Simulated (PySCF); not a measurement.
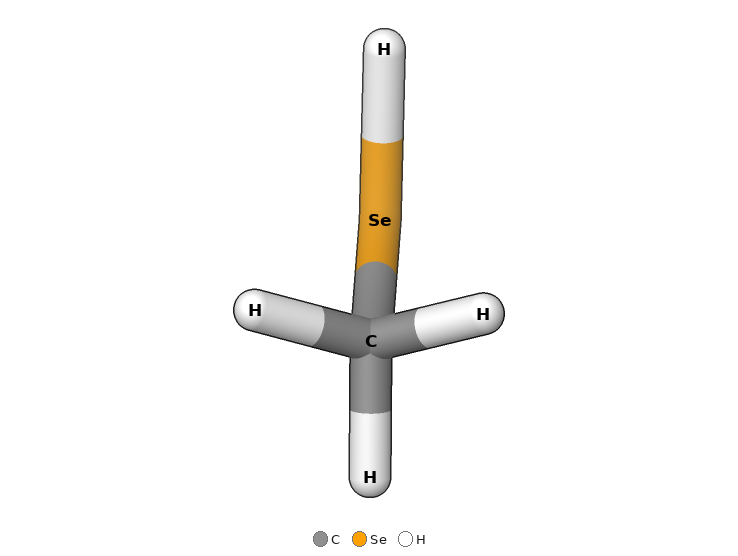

The picture comes from a calculation with PySCF.

Every bond is drawn as one stick, whatever its order.

What is the molecular formula?

CH₄Se, 6 atoms: 1 carbon, 4 hydrogen and 1 selenium.

How many bonds of each kind are drawn?

3 C–H, 1 C–Se, 1 Se–H.

What is its SMILES?

C[SeH]

Time and hardware: the PBE0-D3(BJ)/def2-SVP geometry optimisation behind this (6 atoms in its input) took 7.3 s (wall time) on one thread (processor not recorded).
